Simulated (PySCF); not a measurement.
# C6H10 (2-ethyl-1,3-butadiene): levels of theory compared

We compute a comparison of 6 runs (HF/STO-3G, HF/3-21G, B2PLYP/6-31G*, BHLYP/6-31G*, TPSS/6-31G*, revPBE/6-31G*) of C6H10 (2-ethyl-1,3-butadiene). The job is set up through a Python script.

The results are computed with PySCF 2.14.0.

## 1. The system as given

The species is C6H10 (16 atoms), meant as a singlet with charge 0. As SMILES, `C=CC(=C)CC`. The C1–H8 distance was set to 1.400 Å, away from the relaxed value.

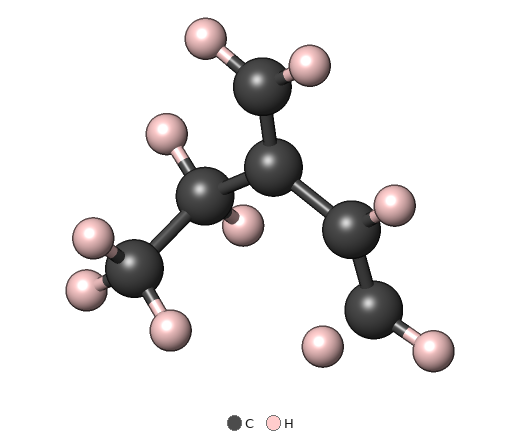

Viewed from a chosen angle; carbon dark grey, hydrogen pink.

## 2. The energy at HF/STO-3G (run 1)

File run.py:

```python
from pyscf import gto

molecule = gto.M(
    atom='''
C       -0.366959      -2.205703      -0.197847
C        0.767441      -1.587193       0.108033
C        1.045651      -0.162933      -0.022717
C        2.258411       0.304477       0.273283
C       -0.053559       0.765087      -0.462077
C       -1.005999       1.074537       0.694133
H       -0.474549      -3.269693      -0.069667
H       -1.488990      -1.538610      -0.702460
H        1.596091      -2.171513       0.489243
H        2.501781       1.349807       0.184913
H        3.050901      -0.342263       0.611303
H        0.384361       1.698257      -0.821317
H       -0.610989       0.317847      -1.287237
H       -0.469239       1.574867       1.497363
H       -1.437879       0.159887       1.093013
H       -1.812059       1.723697       0.358983
''',
    verbose=4,
    max_memory=1860,
    basis='sto-3g',
    spin=0,
)

mf = molecule.RHF()
mf.conv_tol = 1e-10
mf.kernel()
if not mf.converged:
    mf = mf.newton().run(mf.mo_coeff, mf.mo_occ)

energy = mf.e_tot
print('E(%s) = %.9f' % ('HF', energy))
```

On the command line:

```console
$ OMP_NUM_THREADS=1 python run.py
```

Standard output:

```text
PySCF version 2.14.0

[... 70 lines left out ...]
converged SCF energy = -230.122663434473
E(HF) = -230.122663434
```

Run time: 1.1 s. Hardware: 1 thread of Intel Xeon at 2.70GHz, shared host; peak memory 0.12 GiB.

## 3. A single-point energy at HF/3-21G (run 2)

File start.xyz:

```xyz
16
C6H10
C     -0.366959    -2.205703    -0.197847
C      0.767441    -1.587193     0.108033
C      1.045651    -0.162933    -0.022717
C      2.258411     0.304477     0.273283
C     -0.053559     0.765087    -0.462077
C     -1.005999     1.074537     0.694133
H     -0.474549    -3.269693    -0.069667
H     -1.488990    -1.538610    -0.702460
H      1.596091    -2.171513     0.489243
H      2.501781     1.349807     0.184913
H      3.050901    -0.342263     0.611303
H      0.384361     1.698257    -0.821317
H     -0.610989     0.317847    -1.287237
H     -0.469239     1.574867     1.497363
H     -1.437879     0.159887     1.093013
H     -1.812059     1.723697     0.358983
```

File calc.py:

```python
from pyscf import gto

mol = gto.M(
    atom='start.xyz',
    verbose=3,
    max_memory=1860,
    spin=0,
    basis='3-21g',
)

mf = mol.RHF()
mf.conv_tol = 1e-10
mf.kernel()
if not mf.converged:
    mf = mf.newton().run(mf.mo_coeff, mf.mo_occ)

energy = mf.e_tot
print(f'total energy: {energy:.8f} hartree')
```

On the command line:

```console
$ OMP_NUM_THREADS=1 python calc.py
```

Standard output:

```text
converged SCF energy = -231.654250753941
total energy: -231.65425075 hartree
```

It took 1.3 s on 1 thread of Intel Xeon at 2.70GHz, shared host; peak memory 0.15 GiB.

Runs 3 to 4 aren't shown in full; the table further down has their settings and results.

## 4. A single-point energy at TPSS/6-31G(d) (spherical functions) (run 5)

File calc.py:

```python
from pyscf import gto, dft

molecule = gto.Mole()
molecule.atom = '''
C       -0.366959      -2.205703      -0.197847
C        0.767441      -1.587193       0.108033
C        1.045651      -0.162933      -0.022717
C        2.258411       0.304477       0.273283
C       -0.053559       0.765087      -0.462077
C       -1.005999       1.074537       0.694133
H       -0.474549      -3.269693      -0.069667
H       -1.488990      -1.538610      -0.702460
H        1.596091      -2.171513       0.489243
H        2.501781       1.349807       0.184913
H        3.050901      -0.342263       0.611303
H        0.384361       1.698257      -0.821317
H       -0.610989       0.317847      -1.287237
H       -0.469239       1.574867       1.497363
H       -1.437879       0.159887       1.093013
H       -1.812059       1.723697       0.358983
'''
molecule.basis = '6-31g*'
molecule.verbose = 4
molecule.spin = 0
molecule.max_memory = 1860
molecule.build()

mf = dft.RKS(molecule)
mf.xc = 'tpss'
mf.conv_tol = 1e-10
mf.grids.level = 5
mf.kernel()
if not mf.converged:
    mf = mf.newton().run(mf.mo_coeff, mf.mo_occ)

e_final = mf.e_tot
print(f'total energy: {e_final:.8f} hartree')
```

On the command line:

```console
$ OMP_NUM_THREADS=1 python calc.py
```

Standard output:

```text
PySCF version 2.14.0

[... 89 lines left out ...]
converged SCF energy = -234.620450872956
total energy: -234.62045087 hartree
```

It took 82 s on 1 thread of Intel Xeon at 2.70GHz, shared host; peak memory 0.61 GiB.

## 5. The energy at revPBE/6-31G(d) (spherical functions) (run 6)

File mol.xyz:

```xyz
16
C6H10
C     -0.366959    -2.205703    -0.197847
C      0.767441    -1.587193     0.108033
C      1.045651    -0.162933    -0.022717
C      2.258411     0.304477     0.273283
C     -0.053559     0.765087    -0.462077
C     -1.005999     1.074537     0.694133
H     -0.474549    -3.269693    -0.069667
H     -1.488990    -1.538610    -0.702460
H      1.596091    -2.171513     0.489243
H      2.501781     1.349807     0.184913
H      3.050901    -0.342263     0.611303
H      0.384361     1.698257    -0.821317
H     -0.610989     0.317847    -1.287237
H     -0.469239     1.574867     1.497363
H     -1.437879     0.159887     1.093013
H     -1.812059     1.723697     0.358983
```

File job.py:

```python
from pyscf import gto, dft

molecule = gto.M(
    atom='mol.xyz',
    verbose=4,
    max_memory=1860,
    charge=0,
    basis='6-31g*',
)

mf = dft.RKS(molecule, xc='revpbe')
mf.conv_tol = 1e-10
mf.grids.level = 5
mf.kernel()
if not mf.converged:
    mf = mf.newton().run(mf.mo_coeff, mf.mo_occ)

energy = mf.e_tot
print('E(%s) = %.9f' % ('REVPBE', energy))
```

On the command line:

```console
$ OMP_NUM_THREADS=1 python job.py
```

Standard output:

```text
PySCF version 2.14.0

[... 90 lines left out ...]
converged SCF energy = -234.502508331702
E(REVPBE) = -234.502508332
```

Wall time 68 s (1 thread of Intel Xeon at 2.70GHz, shared host); peak memory 0.56 GiB.

## 6. The series

| run | level | frozen core orbitals | integration grid | energy (Eh) | dipole moment (D) | HOMO energy (eV) | LUMO energy (eV) | wall time |
| --- | --- | --- | --- | --- | --- | --- | --- | --- |
| 1 | HF/STO-3G | – | – | -230.122663 | 0.21 | -7.02 | 6.84 | 1.1 s |
| 2 | HF/3-21G | – | – | -231.654251 | 0.10 | -8.67 | 3.49 | 1.3 s |
| 3 | B2PLYP/6-31G* (spherical functions) | 6 | 5 | -234.273871 | 0.10 | -7.20 | 1.12 | 33 s |
| 4 | BHLYP/6-31G* (spherical functions) | – | 5 | -234.417855 | 0.09 | -7.30 | 0.79 | 38 s |
| 5 | TPSS/6-31G* (spherical functions) | – | 5 | -234.620451 | 0.12 | -5.42 | -1.16 | 82 s |
| 6 | revPBE/6-31G* (spherical functions) | – | 5 | -234.502508 | 0.10 | -5.35 | -1.24 | 68 s |

## 7. Results

```
            quantity          value
 run 6: total energy  -234.50251 Eh
run 6: dipole moment         0.10 D
  run 6: HOMO energy       -5.35 eV
  run 6: LUMO energy       -1.24 eV
run 6: HOMO–LUMO gap        4.12 eV
```

In words: The dipole moment runs from 0.09 D (BHLYP/6-31G*) to 0.21 D (HF/STO-3G). The two ends differ in method and basis. The HOMO–LUMO gap runs from 4.12 eV (revPBE/6-31G*) to 13.86 eV (HF/STO-3G). Totals of different functionals can't be ranked against each other. In run 1 the basis is minimal, so dipoles, gaps and forces are rough. All runs together took 3.7 min, the longest 82 s.
